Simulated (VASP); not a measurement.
# A slab model of blue phosphorene monolayer, part 3 of 3

Wanted: how blue phosphorene monolayer relaxes, and what it costs to take an electron out.

VASP 6.6.1, plane waves and PAW; the level of theory is named at each step.

So far. Step 3 (Potential and states of the slab): The vacuum level lies 6.17 eV above the highest filled level at the upper face; both faces agree, as the slab has next to no dipole. Step 4 (The slab in a field, field -0.1): Energy at zero smearing: -10.73197 eV.

### 5. The slab in a field, field 0.1

Level of this step: PBE; plane waves and PAW (P) (VASP).

Input file INCAR:

```
SYSTEM = P
PREC = Normal
ENCUT = 340
EDIFF = 1E-06
NELM = 120
ISMEAR = -1
SIGMA = 0.05
LREAL = .FALSE.
ALGO = Fast
GGA = PE
NBANDS = 11
LORBIT = 11
LWAVE = .FALSE.
LCHARG = .FALSE.
KPAR = 2
LASPH = .TRUE.
IDIPOL = 3
LDIPOL = .TRUE.
DIPOL = 0.5 0.5 0.5
EFIELD = 0.1
LVHAR = .TRUE.
```

Input file POSCAR:

```
P
1.0
    3.2777904237      0.0000000000      0.0000000000
   -1.6388952118      2.8386497752      0.0000000000
    0.0000000000      0.0000000000     19.2400000000
P
2
Direct
    0.6666666667      0.3333333333      0.4678546875
    0.3333333333      0.6666666667      0.5321453125
```

Input file KPOINTS:

```
Automatic mesh
0
Gamma
12 12 1
0 0 0
```

The projector-augmented-wave data sets are P (PBE family, release 64).

Launch:

```sh
mpirun -np 2 vasp_std
```

What it wrote:

```text
[... set-up lines as in an earlier step ...]
 entering main loop
       N       E                     dE             d eps       ncg     rms          rms(c)
DAV:   1     0.483910967041E+02    0.48391E+02   -0.27349E+03   418   0.447E+02
DAV:   2    -0.605040935971E+01   -0.54442E+02   -0.50014E+02   635   0.996E+01
DAV:   3    -0.107441937307E+02   -0.46938E+01   -0.46664E+01   569   0.351E+01
DAV:   4    -0.108318188997E+02   -0.87625E-01   -0.87582E-01   608   0.544E+00
DAV:   5    -0.108323870728E+02   -0.56817E-03   -0.56809E-03   584   0.434E-01    0.699E+00
RMM:   6    -0.107606527977E+02    0.71734E-01   -0.34489E-02   480   0.943E-01    0.421E+00
RMM:   7    -0.107314247788E+02    0.29228E-01   -0.74492E-02   518   0.147E+00    0.184E-01
RMM:   8    -0.107317234191E+02   -0.29864E-03   -0.64204E-03   572   0.558E-01    0.135E-01
RMM:   9    -0.107317270835E+02   -0.36644E-05   -0.12663E-03   545   0.255E-01    0.298E-02
RMM:  10    -0.107317718779E+02   -0.44794E-04   -0.33257E-04   619   0.120E-01    0.390E-02
RMM:  11    -0.107318354876E+02   -0.63610E-04   -0.77991E-05   540   0.504E-02    0.467E-02
RMM:  12    -0.107318497802E+02   -0.14293E-04   -0.24351E-05   562   0.289E-02    0.192E-02
RMM:  13    -0.107319193397E+02   -0.69559E-04   -0.12154E-05   532   0.175E-02    0.548E-03
RMM:  14    -0.107319411939E+02   -0.21854E-04   -0.53137E-06   490   0.101E-02    0.274E-03
RMM:  15    -0.107319586413E+02   -0.17447E-04   -0.20122E-06   473   0.633E-03    0.104E-03
RMM:  16    -0.107319624725E+02   -0.38312E-05   -0.45697E-07   437   0.334E-03    0.207E-03
RMM:  17    -0.107319681744E+02   -0.57018E-05   -0.43165E-07   452   0.262E-03    0.816E-04
RMM:  18    -0.107319684424E+02   -0.26798E-06   -0.79654E-08   321   0.139E-03
   1 F= -.10731968E+02 E0= -.10731968E+02  d E =-.118487E-08
```

It took 8.4 s on 2 MPI ranks of AMD EPYC 7R43, shared host; peak memory 0.24 GiB.

OUTCAR, selected parts (step 5):

```text
   NELECT =      10.0000    total number of electrons

 dipolmoment           0.000000      0.000000      0.019204 electrons x Angstroem

 E-fermi :  -2.7573

 k-point     1 :       0.0000    0.0000    0.0000
  band No.  band energies     occupation
      1     -17.8565      2.00000
      2     -10.1492      2.00000
      3      -4.1425      2.00000
      4      -3.8669      2.00000
      5      -3.8669      2.00000
      6       0.0776      0.00000
      7       0.1744      0.00000
      8       0.1744      0.00000
      9       1.5470      0.00000
     10       2.1194      0.00000
    ...

  Total       -0.0106512     -0.0106512     -0.0228768     -0.0000000      0.0000000      0.0000000
  in kB       -0.0953255     -0.0953255     -0.2047425     -0.0000000      0.0000000      0.0000000
  external PRESSURE =      -0.1317978 kB  Pullay stress =       0.0000000 kB

 POSITION                                       TOTAL-FORCE (eV/Angst)
 -----------------------------------------------------------------------------------
      1.63890      0.94622      9.00152        -0.000000     -0.000000     -0.001632
     -0.00000      1.89243     10.23848         0.000000      0.000000      0.001632
 -----------------------------------------------------------------------------------
    total drift:                               -0.000000      0.000000      0.000027

  FREE ENERGIE OF THE ION-ELECTRON SYSTEM (eV)
  ---------------------------------------------------
  free  energy   TOTEN  =       -10.7319684424 eV

  energy  without entropy=      -10.7319684412  energy(sigma->0) =      -10.73196844

 vacuum level on the upper side and lower side of the slab         1.690         3.154

[... 10 parts as in an earlier step ...]

[... 7 further parts left out ...]
```

This step gave:

```yaml
dipole_moment: 0, 0, 0.01920 e·Å
```

Zero at the Fermi level. The planar average of the electrostatic potential by height:

| height (Å) | planar average of the electrostatic potential (eV) |
| --- | --- |
| 0 | 5.18 |
| 2 | 5.75 |
| 4 | 5.55 |
| 6 | 5.34 |
| 8 | 2.43 |
| 10 | -13.6 |
| 12 | 4.79 |
| 14 | 4.93 |
| 16 | 4.73 |
| 18 | 4.53 |

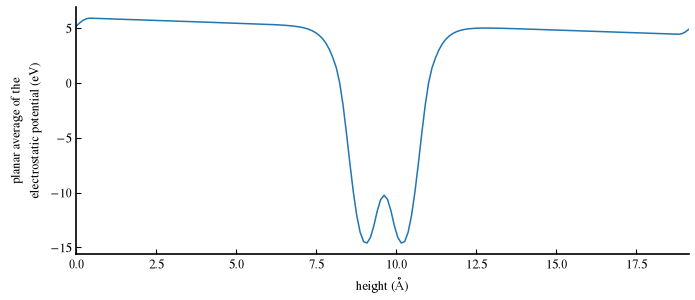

Planar average of the electrostatic potential, plotted against height.

Energy at zero smearing: -10.73197 eV.

### 6. Putting the energies together

This step: slab, PBE; plane waves and PAW (VASP 6.6.1).

No new run; the numbers come from the runs before.

This step gave:

```
polarisability per area of the slab or monolayer : 0.2972 Å
ionisation potential at the upper face           : 6.168 eV
```

VASP counts both for electrons: a positive EFIELD is a field along -c, and a positive dipole, in electrons times A, points along -c. Field, by row:

| EFIELD (eV/Å) | dipole along z (e Å) | energy change (eV) |
| --- | --- | --- |
| -0.1 | -0.0192 | -9.62e-4 |
| 0 | 0 | 0 |
| 0.1 | 0.0192 | -9.62e-4 |

The polarisability is the slope of the dipole against the field, as a volume for each unit of area.

### 7. Slab, bad settings

This step: PBE, spin-polarised, with small moments to start from; plane waves and PAW (P) (VASP 6.6.1).

As a lesson, the run is repeated with a fault in its input.

INCAR: that of step 5 with these lines changed.

```diff
@@ -4,3 +4,3 @@
 EDIFF = 1E-06
-NELM = 120
+NELM = 86
 ISMEAR = -1
@@ -19,3 +19,5 @@
 DIPOL = 0.5 0.5 0.5
-EFIELD = 0.1
 LVHAR = .TRUE.
+LVACPOTAV = .TRUE.
+ISPIN = 2
+MAGMOM = 1.0
```

POSCAR is that of step 5.

KPOINTS is that of step 5.

Launch:

```sh
mpirun -np 2 vasp_std
```

What it wrote:

```text
running    2 mpi-ranks, on    1 nodes
[...]
-----------------------------------------------------------------------------
|                                                                             |
|     EEEEEEE  RRRRRR   RRRRRR   OOOOOOO  RRRRRR      ###     ###     ###     |
|     E        R     R  R     R  O     O  R     R     ###     ###     ###     |
|     E        R     R  R     R  O     O  R     R     ###     ###     ###     |
|     EEEEE    RRRRRR   RRRRRR   O     O  RRRRRR       #       #       #      |
|     E        R   R    R   R    O     O  R   R                               |
|     E        R    R   R    R   O     O  R    R      ###     ###     ###     |
|     EEEEEEE  R     R  R     R  OOOOOOO  R     R     ###     ###     ###     |
|                                                                             |
|     ERROR: You have set 1 value(s) for MAGMOM; however for                  |
|     spin-polarized calculations (ISPIN=2), MAGMOM has to be a list of       |
|     NIONS values. NIONS=2 in your calculation.                              |
|                                                                             |
|       ---->  I REFUSE TO CONTINUE WITH THIS SICK JOB ... BYE!!! <----       |
|                                                                             |
 -----------------------------------------------------------------------------

1
1
```

Elapsed: 4.2 s, on 2 MPI ranks.

The run ended with an error.

VASP's message: “ERROR: You have set 1 value(s) for MAGMOM; however for spin-polarized calculations (ISPIN=2), MAGMOM has to be a list of”. No number of this run is used.

The fault in the input: wrong count of starting moments (ISPIN = 2 and MAGMOM = "1.0"). MAGMOM needs one number an atom.

### 8. Results

```json
{
  "ionisation potential of the clean slab": "6.17 eV",
  "polarisability per area of the slab or monolayer": "0.297 Å"
}
```

What this shows: The ionisation potential is 6.17 eV at both faces. The atoms hardly moved within the symmetry of the start. Semilocal band edges put the ionisation potential too low and the gap too small. The slab has a gap, so the level below the vacuum is counted from the highest filled level.

[Lines on the potential files, build, host, timing and source positions are cut from VASP's logs without a mark.]

[Logs are printed without paths, hosts, clocks, repeated set-up lines and the standing remarks that a program may print on its own settings, such as how far it seeks lower states.]

[Hosts, paths, dates, database ids (printed as entryN), source tags and the programs' standing remarks are cut or masked in the printed files.]

[Runs that stopped without an error message from VASP are left out.]

[In band tables of VASP the shares of atoms and orbitals are scaled to a sum of 1 inside the atoms' spheres.]
